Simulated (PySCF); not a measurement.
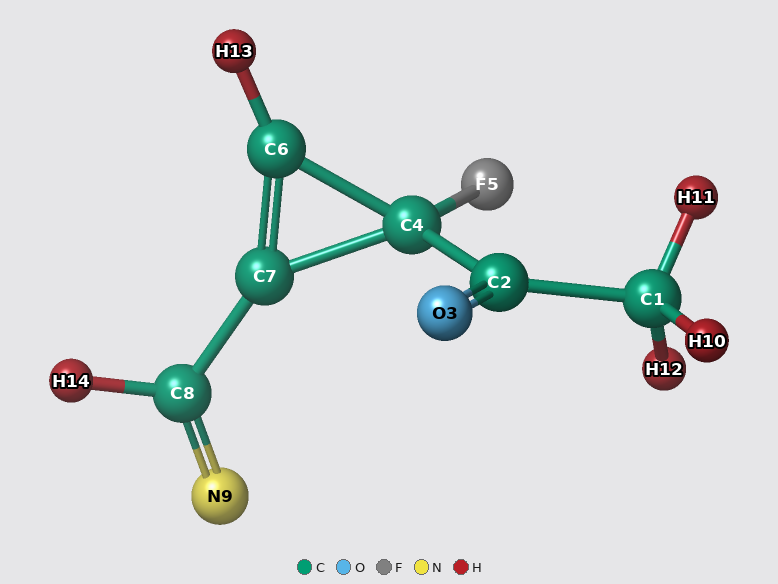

Charge 0, doublet. The geometry was computed by an optimisation with GFN2-xTB. No frequency run is at hand to confirm it as a minimum. Method: UKS B3LYP, pcH-1 on C F H N O, non-relativistic (PySCF 2.14.0).

Give the isotropic hyperfine couplings (Fermi-contact term alone) of C1, C2, O3, C4, F5, C6, C7, C8, N9, H10, H11, H12, H13, H14.

```
atom  isotope  a_iso (MHz)
  C1      13C         −0.2
  C2      13C         −0.9
  O3      17O         −0.1
  C4      13C         −1.3
  F5      19F         −4.0
  C6      13C         −2.5
  C7      13C        150.0
  C8      13C        −65.9
  N9      14N         22.7
 H10       1H         −0.2
 H11       1H          0.0
 H12       1H          0.1
 H13       1H          1.5
 H14       1H        266.7
```

The PySCF run behind this (14 atoms in its input) needed 76 s on one thread of Arm Neoverse V1, with a peak memory of 0.98 GiB. The host was shared with other jobs, which can slow a run.
